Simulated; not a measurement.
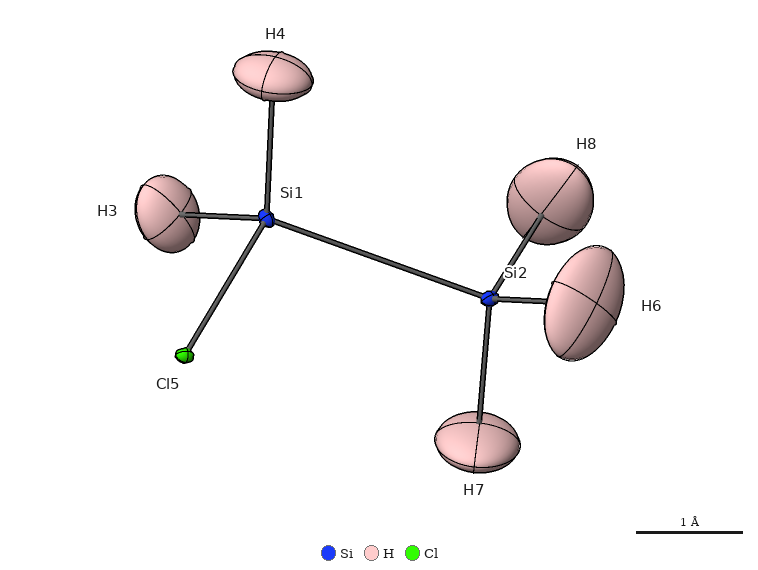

Displacement ellipsoids at the 50 % level, enlarged 1.5 times, from the internal vibrations of the free molecule (harmonic, no overall translation or rotation; no half-axis is drawn under 0.075 Å). Vibrations computed with RKS PBE0-D4/def2-TZVP. Temperature: 0 K (zero-point motion alone).

Give the displacement parameters, one line for each set of equivalent atoms.

| atom | U_eq (Å²) | rms amplitudes (Å) |
| --- | --- | --- |
| Si1 | 0.00095 | 0.022, 0.026, 0.041 |
| Si2 | 0.00079 | 0.012, 0.020, 0.043 |
| H3, H4 | 0.0192 | 0.089, 0.148, 0.166 |
| Cl5 | 0.00070 | 0.013, 0.018, 0.040 |
| H6, H7 | 0.0336 | 0.086, 0.175, 0.251 |
| H8 | 0.0345 | 0.093, 0.174, 0.254 |

Cost: the PBE0-D4/def2-TZVP vibrational analysis behind this (8 atoms in its input) took 65 s on 4 threads of Intel Xeon at 2.7 GHz. The host was shared, and the program was a development build.
